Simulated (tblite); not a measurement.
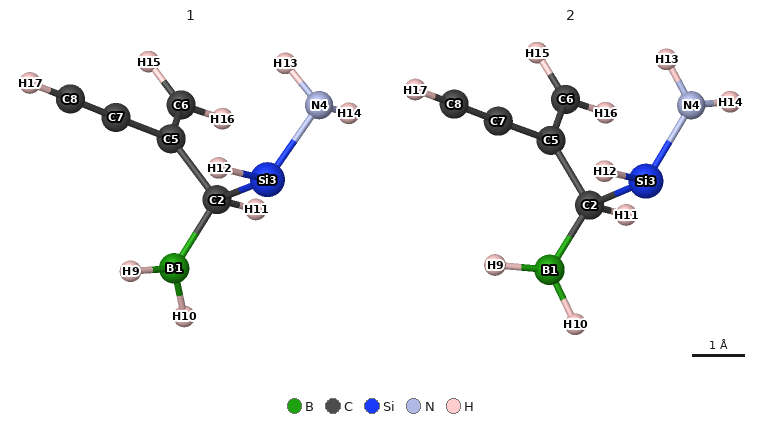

Two geometries of C$_{5}$H$_{9}$BNSi (multiplicity 2), drawn at one scale. One is the start of a relaxation, the other its converged end. A ball-and-stick model, seen face on.

Level of theory: tblite, GFN2-xTB geometry optimisation, gas phase. 

### Which geometry has the lower energy?

Structure 2 is the relaxed one. The energy falls by 9.62 kcal/mol in 76 geometry steps. The atom that moves furthest after the best rigid fit is H10 (0.71 Å). By element the largest moves are H 0.71 Å, C 0.25 Å, N 0.21 Å, Si 0.18 Å, B 0.13 Å. Near-neighbour distances that change, for instance: C2–Si3 1.890 → 1.963 Å, N4–H13 1.061 → 1.011 Å, Si3–N4 1.772 → 1.722 Å, B1–C2 1.579 → 1.541 Å. Among the angles between lasting bonds that change: Si3–N4–H14 107.5° → 121.2°, Si3–N4–H13 107.6° → 120.0°, B1–C2–C5 112.2° → 119.3°. Among other motions, groups turn about B1–C2 by about 35°. Cost: 0.59 s on 1 thread of Arm Neoverse V1 (shared host).
